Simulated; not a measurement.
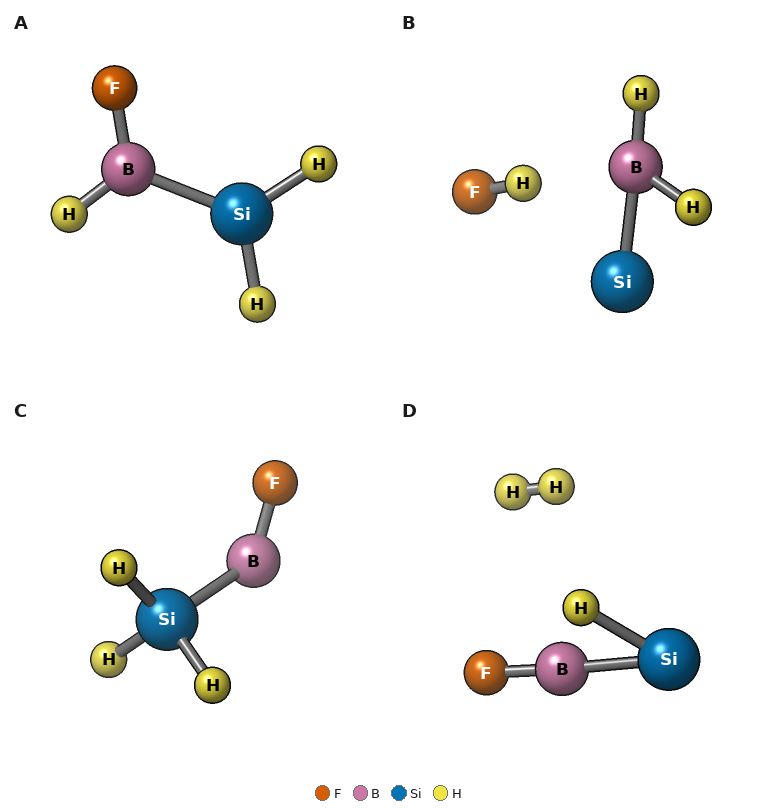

4 stationary structures of one formula. State: neutral, doublet. Geometries: PBE0-D4/def2-TZVP. Electronic energies: UHF-CCSD(T) (frozen core)/def2-TZVPP, without zero-point energy. No frequency run is at hand to confirm each as a minimum.

**Which structure is the most stable?**

A is lowest (Cs); C lies 16.2 kcal/mol above it (Cs), D lies 39.8 kcal/mol above it (C1), B lies 58.8 kcal/mol above it (Cs).

Cost: 4 timed runs behind this (CCSD(T)/def2-TZVPP; inputs of 6 atoms) took 42 to 51 s of wall time each, on 2 threads of Arm Neoverse V1. The hosts were shared, so the times are rough. The program was a development build.
